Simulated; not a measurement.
# 4-layer 1T-ZnBr2 (AA) in a perpendicular field

What dipole does a perpendicular field induce in the 4-layer 1T-ZnBr2 (AA), and does the gap follow? A positive field points along +c.

Calculated with an electronic-structure code; plane-wave DFT, PBE-D3(BJ), built-in PAW (set soft_1); PAW set soft_1.

## Step 1: The starting structure

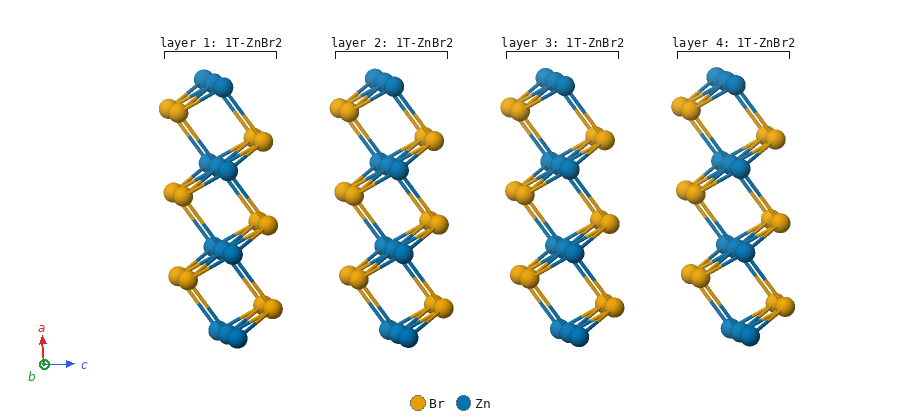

The cell as given, from the side, with the c axis across the page (bromine orange, zinc blue). 3×2×1 cells are drawn. Some periodic images of atoms are drawn too.

The cell holds 12 atoms: 8 Br and 4 Zn. Its edges and angles: a = 3.315 Å, b = 3.315 Å, c = 72.807 Å, α = 90.0°, β = 90.0°, γ = 120.0°. Regions: layer 1: 1T-ZnBr2, 3 atoms (2 Br and 1 Zn); layer 2: 1T-ZnBr2, 3 atoms (2 Br and 1 Zn); layer 3: 1T-ZnBr2, 3 atoms (2 Br and 1 Zn); layer 4: 1T-ZnBr2, 3 atoms (2 Br and 1 Zn). Vacuum lies along c.

## Step 2: Relaxing the slab

The starting cell is a guess, so the in-plane lattice and the atoms are relaxed first, with the slab cut off from its images along the normal.

The input, input.yaml:

```yaml
crystal:
  lattice:
    - [3.314594, 0.0, 0.0]
    - [-1.657297, 2.8705226072, 0.0]
    - [0.0, 0.0, 72.8065310812]
  atoms:
    - { symbol: Br, position: [0.6666666667, 0.3333333333, 0.3564240682] }
    - { symbol: Zn, position: [0.0, 0.0, 0.3758360133] }
    - { symbol: Br, position: [0.3333333333, 0.6666666667, 0.3952479584] }
    - { symbol: Br, position: [0.6666666667, 0.3333333333, 0.4392000593] }
    - { symbol: Zn, position: [0.0, 0.0, 0.4586120045] }
    - { symbol: Br, position: [0.3333333333, 0.6666666667, 0.4780239495] }
    - { symbol: Br, position: [0.6666666667, 0.3333333333, 0.5219760505] }
    - { symbol: Zn, position: [0.0, 0.0, 0.5413879955] }
    - { symbol: Br, position: [0.3333333333, 0.6666666667, 0.5607999407] }
    - { symbol: Br, position: [0.6666666667, 0.3333333333, 0.6047520416] }
    - { symbol: Zn, position: [0.0, 0.0, 0.6241639867] }
    - { symbol: Br, position: [0.3333333333, 0.6666666667, 0.6435759318] }
  periodic: [true, true, false]
kpoints:
  mp_grid: { grid: [12, 12, 1] }
hamiltonian:
  xc: pbe
  dispersion: d3bj
  pseudopotentials: { kind: paw, paw: { folder: soft_1 } }
scf:
  occupations: { method: fermi_dirac, width: 0.05 }
  convergence: { dr2_threshold: 1.0e-09 }
relax:
  f_tol: 0.004
  max_steps: 90
  cell: {}
output:
  write_potential: true
  write_density: true
  volumetric_format: npy
```

Started as:

```console
> dft run input.yaml --threads 4 --pin off --max-ram 12288MiB --backend cpu --events-out ev --progress --plain --runs-dir out
```

Numbers of over 12 decimals in the logs are rounded to 6 here.

The log of the run:

```text
Warning: relax.cell: scf.convergence.dr2_threshold = 1e-9 eV is looser than the 1.25626343698e-10 eV advised for a relaxation that steers and ends on the stress (1e-10 eV for each atom of the cell: 12, times the square of relax.cell.stress_2d_tol = 0.05 N/m over 30.9 Å (the atoms' height at the walk's start and 5 Å past either face), 1.618e-2 GPa, over a crystal's default 0.05). What an SCF threshold leaves in a stress goes as its square root, and in the free energy as the threshold itself, and one threshold admits the most on a small cell: [figures from the program's tests cut] Set scf.convergence.dr2_threshold to 1.25626343698e-10 eV or tighter. [rest of the remark cut]
Engine: dft, x86_64-unknown-linux-gnu
Pseudopotentials: kind: paw
Pseudopotential: Br, paw, valence charge 7, recommended cutoff 420 eV (normal), soft_1/Br.paw
Pseudopotential: Zn, paw, valence charge 12, recommended cutoff 420 eV (normal), soft_1/Zn.paw
Functional definition: PBE
  parameter kappa = 0.804
  parameter beta = 0.066725
  exchange = pbe_x(kappa = kappa, mu = beta*pi^2/3)
  correlation = pbe_c(beta = beta)
Crystal: 12 atoms, lattice volume = 692.726 Å³
Basis set: ecut = 420 eV, 13743 PW (Γ), exchange–correlation on 48×48×1000 points (8 copies of the dense FFT grid, shifted against one another)
Bands: 64, of which v1, the nominal top of the filled ones, is band 52 counted from 1 (51 counted from 0)
Symmetry: 12 space group operations
Space group: P-3m1 (ITA 164), of the structure as read, at distance tolerance 8.8e-5 Å
k-points: 19 of 144
Non-local potential: Br, projectors of the file, l = 0: 2, l = 1: 2, l = 2: 2
Non-local potential: Zn, projectors of the file, l = 0: 2, l = 1: 2, l = 2: 3, l = 3: 1
PAW form: soft (Blöchl's): semilocal exchange-correlation on the pseudo side does not see the compensation charge
PAW one-centre angular grid: Br, 110 points (default); XC on 64 Gauss nodes
PAW one-centre angular grid: Zn, 590 points (default); XC on 64 Gauss nodes
Initial density: superposition of atomic densities (neutral atoms: chi_scale 0, normalization atom)
Initial wavefunctions: pseudopotential atomic-orbital guess
Functional: x = pbe(κ = 0.804, μ = 0.219515), c = pbe(β = 0.066725)
SCF iter   1: F=—  HF=-35550.199638 eV  |F-HF|=—  |Δ(HF+E_count)|=         —  Δρ=1.84e-2  dr2=3.53e0  ethr=3.10e-3  ⟨swp⟩=19.1  Hψ=10330  notcnv=0  defer=13
preconditioner: auto → Resta (q_TF=auto, 1.989 Å⁻¹)  ε∞=2.4  [insulator: Δε(μ)=3.573 eV  Ē_g=12.093 eV  σ=0.050 eV  W_gap=1.00  n_scr=46 (ndim 8)  ℏωp=14.4 eV  f_vac=0.662  D(μ)=0.00/eV (n_scr^D=0)  ε∞_Penn≈2.4  vacuum switching on, ρ_ref=1.1e-2 e/Å³]
SCF iter   2: F=—  HF=-35549.211189 eV  |F-HF|=—  |Δ(HF+E_count)|=   9.88e-1  Δρ=1.22e-2  dr2=4.59e-1  ethr=3.10e-3  ⟨swp⟩=2.7  Hψ=2344  notcnv=0  defer=139
SCF iter   3: F=—  HF=-35549.114937 eV  |F-HF|=—  |Δ(HF+E_count)|=   9.63e-2  Δρ=4.08e-3  dr2=1.09e-1  ethr=4.41e-4  ⟨swp⟩=3.0  Hψ=3244  notcnv=0  defer=140
SCF iter   4: F=—  HF=-35549.097597 eV  |F-HF|=—  |Δ(HF+E_count)|=   1.73e-2  Δρ=2.38e-3  dr2=1.54e-2  ethr=1.04e-4  ⟨swp⟩=2.8  Hψ=2441  notcnv=0  defer=140
SCF iter   5: F=—  HF=-35549.100552 eV  |F-HF|=—  |Δ(HF+E_count)|=   2.96e-3  Δρ=4.42e-4  dr2=1.31e-3  ethr=1.48e-5  ⟨swp⟩=3.2  Hψ=3082  notcnv=0  defer=142
SCF iter   6: F=—  HF=-35549.100501 eV  |F-HF|=—  |Δ(HF+E_count)|=   5.11e-5  Δρ=7.74e-5  dr2=7.10e-5  ethr=1.26e-6  ⟨swp⟩=2.9  Hψ=2202  notcnv=0  defer=142
SCF iter   7: F=—  HF=-35549.100495 eV  |F-HF|=—  |Δ(HF+E_count)|=   6.00e-6  Δρ=3.05e-5  dr2=2.43e-5  ethr=6.83e-8  ⟨swp⟩=3.3  Hψ=2830  notcnv=0  defer=142
SCF iter   8: F=—  HF=-35549.100504 eV  |F-HF|=—  |Δ(HF+E_count)|=   9.09e-6  Δρ=1.68e-5  dr2=1.34e-6  ethr=2.34e-8  ⟨swp⟩=2.9  Hψ=2074  notcnv=0  defer=142
SCF iter   9: F=—  HF=-35549.100215 eV  |F-HF|=—  |Δ(HF+E_count)|=   2.89e-4  Δρ=5.20e-6  dr2=1.39e-7  ethr=1.29e-9  ⟨swp⟩=3.0  Hψ=2871  notcnv=0  defer=142
SCF iter  10: F=—  HF=-35549.100215 eV  |F-HF|=—  |Δ(HF+E_count)|=   3.67e-9  Δρ=3.63e-6  dr2=6.35e-8  ethr=1.33e-10  ⟨swp⟩=2.9  Hψ=2406  notcnv=0  defer=142
SCF iter  11: F=—  HF=-35549.100215 eV  |F-HF|=—  |Δ(HF+E_count)|=   1.89e-8  Δρ=5.00e-7  dr2=1.42e-9  ethr=6.11e-11  ⟨swp⟩=2.7  Hψ=2346  notcnv=0  defer=142
SCF iter  12: F=-35549.100215 eV  HF=-35549.100215 eV  |F-HF|=1.61e-9  |Δ(HF+E_count)|=   2.19e-9  Δρ=2.64e-7  dr2=5.37e-10  ethr=1.00e-12  ⟨swp⟩=11.3  Hψ=10645  notcnv=0
SCF 1 converged in 12 iterations: F = -35549.100215 eV  dr2 = 5.37e-10
  greatest PAW one-centre occupation: 0.990 electrons in one spin orbital (limit 2), on the Zn atom at site 10 (counted from 0), in its partial waves of l = 2
relax step   1: F+E_penalty+E_count = -35549.10021503 eV  Δ(F+E_penalty+E_count) = +0.000e0 eV  max|allowed force component| = 2.747e0 eV/Å  Δτ_max = 0.0000 Å  P = +72.753 N/m  Ω = 692.726 Å³  fix = [c, alpha, beta]  reactions: c +0.000 N/m  (12 SCF iters, accepted)
Crystal: 12 atoms, lattice volume = 761.760 Å³
Basis set: ecut = 420 eV, 14841 PW (Γ), exchange–correlation on 48×48×1000 points (8 copies of the dense FFT grid, shifted against one another)
Initial density: handed on by an earlier stage of this run
Initial wavefunctions: those handed on with the density
iter 1 solved again at ethr=1.03e-4 eV; its pass at ethr=3.10e-3 eV (dr2=1.07e-1 eV) is discarded
SCF iter   1: F=—  HF=-35553.121499 eV  |F-HF|=—  |Δ(HF+E_count)|=         —  Δρ=2.63e-3  dr2=1.04e-1  ethr=1.03e-4  ⟨swp⟩=5.7  Hψ=9236  notcnv=0  defer=2
preconditioner: auto → Resta (q_TF=auto, 1.958 Å⁻¹)  ε∞=2.4  [insulator: Δε(μ)=3.201 eV  Ē_g=11.670 eV  σ=0.050 eV  W_gap=1.00  n_scr=44 (ndim 8)  ℏωp=13.7 eV  f_vac=0.661  D(μ)=0.00/eV (n_scr^D=0)  ε∞_Penn≈2.4  vacuum switching on, ρ_ref=9.9e-3 e/Å³]
SCF iter   2: F=—  HF=-35553.101151 eV  |F-HF|=—  |Δ(HF+E_count)|=   2.03e-2  Δρ=1.23e-3  dr2=1.15e-2  ethr=1.00e-4  ⟨swp⟩=2.9  Hψ=1920  notcnv=0  defer=4
SCF iter   3: F=—  HF=-35553.102962 eV  |F-HF|=—  |Δ(HF+E_count)|=   1.81e-3  Δρ=5.38e-4  dr2=1.83e-3  ethr=1.11e-5  ⟨swp⟩=2.5  Hψ=2536  notcnv=0  defer=4
SCF iter   4: F=—  HF=-35553.103557 eV  |F-HF|=—  |Δ(HF+E_count)|=   5.95e-4  Δρ=3.53e-4  dr2=6.20e-4  ethr=1.76e-6  ⟨swp⟩=2.6  Hψ=2535  notcnv=0  defer=4
SCF iter   5: F=—  HF=-35553.103401 eV  |F-HF|=—  |Δ(HF+E_count)|=   1.56e-4  Δρ=6.05e-5  dr2=2.52e-5  ethr=5.96e-7  ⟨swp⟩=2.6  Hψ=2354  notcnv=0  defer=4
SCF iter   6: F=—  HF=-35553.103431 eV  |F-HF|=—  |Δ(HF+E_count)|=   2.97e-5  Δρ=2.41e-5  dr2=3.72e-6  ethr=2.42e-8  ⟨swp⟩=2.9  Hψ=2767  notcnv=0  defer=4
[...]
relax step  12: F+E_penalty+E_count = -35554.44351358 eV  Δ(F+E_penalty+E_count) = -3.546e-6 eV  max|allowed force component| = 1.846e-4 eV/Å  Δτ_max = 0.0074 Å  P = +0.001 N/m  Ω = 883.809 Å³  energy of the carried Pulay correction = -5.859e-4 eV  fix = [c, alpha, beta]  reactions: c +0.000 N/m  (6 SCF iters, accepted)
Basis set: ecut = 420 eV, 17379 PW (Γ), exchange–correlation on 54×54×1000 points (8 copies of the dense FFT grid, shifted against one another)
iter 1 solved again at ethr=1.13e-6 eV; its pass at ethr=3.10e-3 eV (dr2=1.17e-3 eV) is discarded
SCF iter   1: F=—  HF=-35554.441711 eV  |F-HF|=—  |Δ(HF+E_count)|=         —  Δρ=5.83e-5  dr2=7.81e-7  ethr=1.13e-6  ⟨swp⟩=5.8  Hψ=14038  notcnv=0  defer=2
eigensolver tolerance schedule: the retry pair's looser diagonalisation over-reported the residual by 1502.78 of it (diagonalisation noise at 1.21 of the residual, at the tolerance the schedule requests for it); recorded, not acted on — ethr = c·dr2/N_el stays at c = 1.0e-1
preconditioner: auto → Resta (q_TF=auto, 1.910 Å⁻¹)  ε∞=2.3  [insulator: Δε(μ)=3.270 eV  Ē_g=11.156 eV  σ=0.050 eV  W_gap=1.00  n_scr=44 (ndim 8)  ℏωp=12.7 eV  f_vac=0.654  D(μ)=0.00/eV (n_scr^D=0)  ε∞_Penn≈2.3  vacuum switching on, ρ_ref=9.0e-3 e/Å³]
SCF iter   2: F=—  HF=-35554.443190 eV  |F-HF|=—  |Δ(HF+E_count)|=   1.48e-3  Δρ=3.22e-5  dr2=9.97e-7  ethr=7.51e-10  ⟨swp⟩=4.9  Hψ=4421  notcnv=0
SCF iter   3: F=—  HF=-35554.443883 eV  |F-HF|=—  |Δ(HF+E_count)|=   6.93e-4  Δρ=1.07e-5  dr2=5.57e-8  ethr=7.51e-10  ⟨swp⟩=2.2  Hψ=2101  notcnv=0  defer=1
SCF iter   4: F=—  HF=-35554.444099 eV  |F-HF|=—  |Δ(HF+E_count)|=   2.16e-4  Δρ=8.90e-7  dr2=4.22e-9  ethr=5.36e-11  ⟨swp⟩=3.2  Hψ=2924  notcnv=0  defer=5
iter 5 met the thresholds in force, and the SCF goes on: an eigenvalue changes by 26.15 meV, over its tolerance of 1.11 meV (output.eigenvalues, Limitations)
SCF iter   5: F=-35554.444099 eV  HF=-35554.444098 eV  |F-HF|=1.46e-6  |Δ(HF+E_count)|=   8.09e-7  Δρ=3.52e-7  dr2=3.25e-10  ethr=1.00e-12  ⟨swp⟩=23.8  Hψ=12056  notcnv=0
iter 6 met the thresholds in force, and the SCF goes on: an eigenvalue changes by 6.64 meV, over its tolerance of 1.08 meV (output.eigenvalues, Limitations)
SCF iter   6: F=-35554.444099 eV  HF=-35554.444099 eV  |F-HF|=2.01e-7  |Δ(HF+E_count)|=   1.26e-6  Δρ=8.50e-8  dr2=1.33e-10  ethr=1.00e-12  ⟨swp⟩=9.4  Hψ=8967  notcnv=0
Mixer restart at iter 6: flushing history
SCF iter   7: F=-35554.444099 eV  HF=-35554.444099 eV  |F-HF|=1.83e-9  |Δ(HF+E_count)|=   2.00e-7  Δρ=1.71e-7  dr2=2.28e-9  ethr=1.00e-12  ⟨swp⟩=2.0  Hψ=1852  notcnv=0  κ⁻¹=1.0e0(r=1)
SCF iter   8: F=-35554.444099 eV  HF=-35554.444099 eV  |F-HF|=1.60e-10  |Δ(HF+E_count)|=  2.18e-11  Δρ=2.37e-8  dr2=6.72e-12  ethr=1.00e-12  ⟨swp⟩=9.3  Hψ=8975  notcnv=0
SCF 13 converged in 8 iterations: F = -35554.444099 eV  dr2 = 6.72e-12
relax step  13: F+E_penalty+E_count = -35554.44409946 eV  Δ(F+E_penalty+E_count) = -5.859e-4 eV  max|allowed force component| = 1.830e-4 eV/Å  Δτ_max = 0.0000 Å  P = -0.001 N/m  Ω = 883.809 Å³  fix = [c, alpha, beta]  reactions: c -0.000 N/m  stress off target by 5.46e-4 N/m on what of the cell is left free  SCF on the basis re-selected at this cell (its energy is not comparable with the rows above)  (8 SCF iters)
basis re-selected at this cell: Δ(F+E_penalty+E_count) = -5.859e-4 eV, ΔP = -0.001 N/m vs the last step (what re-selecting the basis moved, of the pressure what is left beyond the Pulay correction that the steps carried, after the strain that the cell walked since its last selection, with what the two solves' SCF thresholds leave and, on support functions, any second-order correction that the steps lacked; it is no measure of the basis error at this ecutwfc). The dense FFT grid was sized anew with the basis: this SCF ran on 27×27×500 points, the steps before it on 25×25×500, so part of this shift can come from that change (see relax.cell in the input reference). [rest of the remark cut]
SCF converged after 8 iterations
an eigenvalue changed by more than its tolerance at an iteration that met the thresholds in force, so the SCF went on 2 times, its first undamped step at iteration 6: the last check found none over its tolerance
Free energy (F): -35554.444099 eV
Harris-Foulkes:  -35554.444099 eV  (|F-HF|=1.60e-10)
Internal energy: -35554.444099 eV  (E = F + TS)
E sigma→0 (E₀):  -35554.444099 eV
Fermi energy:    -5.252090 eV
--- Per-component energies (eV) ---
  E_band       = -1242.449020
  E_kinetic    = 1635.096956
  E_local      = -821998.370187  (includes V_loc(G=0)·N_el)
  E_nonlocal   = 3709.493972
  E_hartree    = 409107.705808
  E_xc         = -1883.421636
  E_vxc        = -1068.067503  (∫ρ·V_xc dr)
  E_paw        = -26109.948486  (= ΣΔE_a)
  E_vpaw       = -1736.011456  (= ΣTr[D̂ρ^β])
  E_aug_tail   = -0.001050  (compensation charges beyond the density's cutoff)
  E_ewald      = 399988.073412
  E_disp       = -3.072887  (pairwise vdW)
  E_smearing   = -0.000000  (= −TS)
  E_closure    = -0.000000  (closes the sum)
  Σ components = -35554.444099   (vs F -35554.444099, Δ=0.00e0)
--- Forces (eV/Å), atoms counted from 1 ---
  atom   1  Br     0.00000000     0.00000000     0.00009585
  atom   2  Zn    -0.00000000    -0.00000000     0.00002492
  atom   3  Br     0.00000000    -0.00000000    -0.00012874
  atom   4  Br    -0.00000000     0.00000000     0.00008369
  atom   5  Zn     0.00000000     0.00000000     0.00018297
  atom   6  Br     0.00000000    -0.00000000    -0.00005059
  atom   7  Br     0.00000000     0.00000000     0.00005059
  atom   8  Zn    -0.00000000    -0.00000000    -0.00018297
  atom   9  Br    -0.00000000    -0.00000000    -0.00008369
  atom  10  Br     0.00000000     0.00000000     0.00012874
  atom  11  Zn     0.00000000     0.00000000    -0.00002492
  atom  12  Br     0.00000000    -0.00000000    -0.00009585
  max |Σ_I F_I| component: 7.39e-17 eV/Å
--- 2D stress c σ (N/m, compression-positive) ---
       -0.000546      -0.000000       0.000000
        0.000000      -0.000546      -0.000000
        0.000000      -0.000000      -0.000000
  P = ½ c Tr σ = -0.0005 N/m
--- Band table (eV; the first three rows and the last of 19) ---
  k-point 0: bands = [... 48 lower, -7.0043, -7.0043, -6.9914, -6.9914, -3.6952, -3.4295, -3.0660, -2.7364, ... 8 higher]
  k-point 1: bands = [... 48 lower, -7.0576, -7.0178, -6.9833, -6.9663, -3.3598, -3.1497, -2.8577, -2.5954, ... 8 higher]
  k-point 2: bands = [... 48 lower, -7.0843, -7.0360, -6.9912, -6.9652, -2.7819, -2.6938, -2.5679, -2.4515, ... 8 higher]
  k-point 18: bands = [... 48 lower, -7.5182, -7.5182, -7.3615, -7.3615, -2.9911, -2.8255, -2.6205, -2.4510, ... 8 higher]
  ° read free of the cell's end (the report's vacuum.weakly_bound_levels)
--- Relaxed structure (11 steps of the walk, 11 accepted, 2 SCFs on fresh bases) ---
  F+E_penalty+E_count = -35554.44409946 eV   max|allowed force component| = 1.830e-4 eV/Å   (the final SCF, on the basis selected at the relaxed cell)
  cell:  # Å, volume = 883.8094 Å³
    - [3.743940, 0.0, 0]
    - [-1.871970, 3.242347, 0]
    - [0, 0, 72.8065310812]
  atoms:
    - { symbol: Br, position: [0.666667, 0.333333, 0.351269] }
    - { symbol: Zn, position: [0, 0, 0.371764] }
    - { symbol: Br, position: [0.333333, 0.666667, 0.392188] }
    - { symbol: Br, position: [0.666667, 0.333333, 0.436868] }
    - { symbol: Zn, position: [0, 0, 0.457285] }
    - { symbol: Br, position: [0.333333, 0.666667, 0.477701] }
    - { symbol: Br, position: [0.666667, 0.333333, 0.522299] }
    - { symbol: Zn, position: [0, 0, 0.542715] }
    - { symbol: Br, position: [0.333333, 0.666667, 0.563132] }
    - { symbol: Br, position: [0.666667, 0.333333, 0.607812] }
    - { symbol: Zn, position: [0, 0, 0.628236] }
    - { symbol: Br, position: [0.333333, 0.666667, 0.648731] }
```

Run time: 2.9 min. Hardware: 4 threads of Intel Xeon Platinum 8375C at 2.90GHz (Ice Lake), shared host; peak memory 2.3 GiB.

Step by step:

| step | energy less that of the first step (eV) | largest force component (eV/Å) | volume (Å³) |
| --- | --- | --- | --- |
| 1 | 0.0000 | 2.7474 | 692.73 |
| 2 | -4.0029 | 0.7531 | 761.76 |
| 3 | -5.0456 | 0.4874 | 834.66 |
| 4 | -5.2769 | 0.1329 | 871.70 |
| 5 | -5.2991 | 0.0193 | 880.45 |
| 6 | -5.3017 | 0.0065 | 879.47 |
| 7 | -5.3030 | 0.0074 | 879.24 |
| 8 | -5.3032 | 0.0016 | 878.35 |
| 9* | -5.3423 | 0.0016 | 878.35 |
| 10 | -5.3432 | 0.0149 | 883.72 |
| 11 | -5.3433 | 0.0007 | 883.74 |
| 12 | -5.3433 | 0.0002 | 883.81 |
| 13* | -5.3439 | 0.0002 | 883.81 |

Relaxation steps marked * repeat the geometry before them on a plane-wave basis chosen anew for their cell, so energy and pressure can jump there.

The run keeps the 12 symmetry operations that it works with, so distortions that break them were not tested.

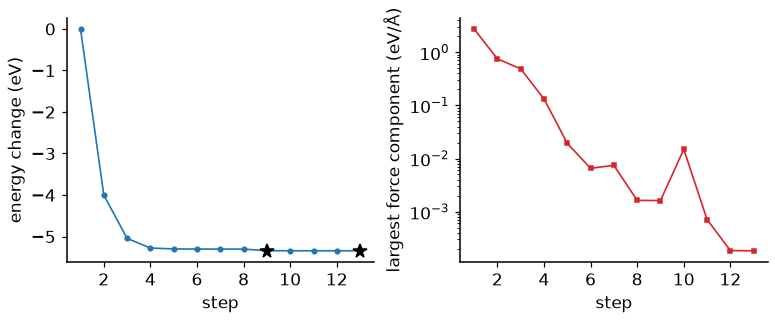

Energy and largest force along the relaxation. Stars mark steps on a basis chosen anew.

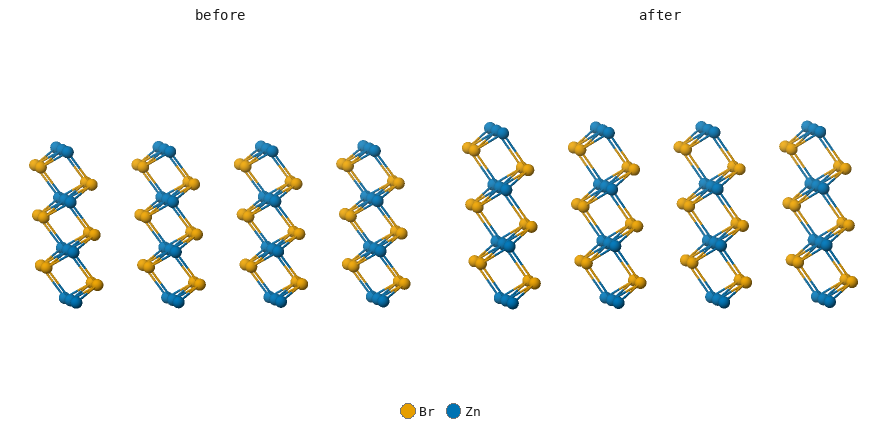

The structure before and after the relaxation, drawn at the same scale.

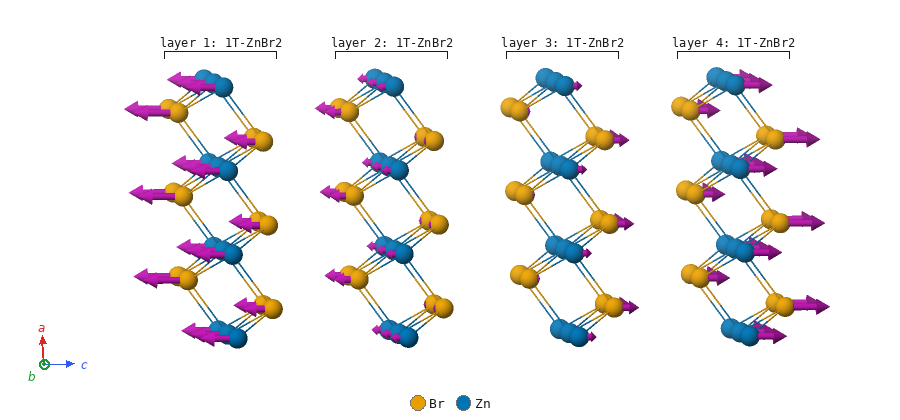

Displacements in the relaxation, exaggerated, measured against the changing cell; the longest in the cell stands for 0.38 Å. 3×2×1 cells are drawn. Some periodic images of atoms are drawn too.

| cell as run | before | after | change |
| --- | --- | --- | --- |
| a (Å) | 3.315 | 3.744 | +13.0 % |
| b (Å) | 3.315 | 3.744 | +13.0 % |

The atoms that moved most (Å, along periodic axes as changes of fractional coordinates times the final cell, across vacuum about the mean position):

| atom | dx | dy | dz | length |
| --- | --- | --- | --- | --- |
| Br12 | 0.000 | 0.000 | 0.375 | 0.375 |
| Br1 | 0.000 | 0.000 | -0.375 | 0.375 |
| Zn2 | 0.000 | 0.000 | -0.297 | 0.297 |
| Zn11 | 0.000 | 0.000 | 0.297 | 0.297 |
| Br3 | 0.000 | 0.000 | -0.223 | 0.223 |
| Br10 | 0.000 | 0.000 | 0.223 | 0.223 |
| Br9 | 0.000 | 0.000 | 0.170 | 0.170 |
| Br4 | 0.000 | 0.000 | -0.170 | 0.170 |

This step gave:

```
gap on the k-mesh : 3.270 eV
```

The lattice constant a goes from 3.315 to 3.744 Å.

(Continued in part 2 of 3.)

[Logs are printed without paths, hosts, clocks, repeated set-up lines and the standing remarks that a program may print on its own settings, such as how far it seeks lower states.]

[Hosts, paths, dates, database ids (printed as entryN), source tags and the programs' standing remarks are cut or masked in the printed files.]

[Maps of the electrostatic potential energy from the program leave out the sawtooth potential of an applied field or a dipole correction, so their vacuum need not be flat; planar profiles and work functions include it.]
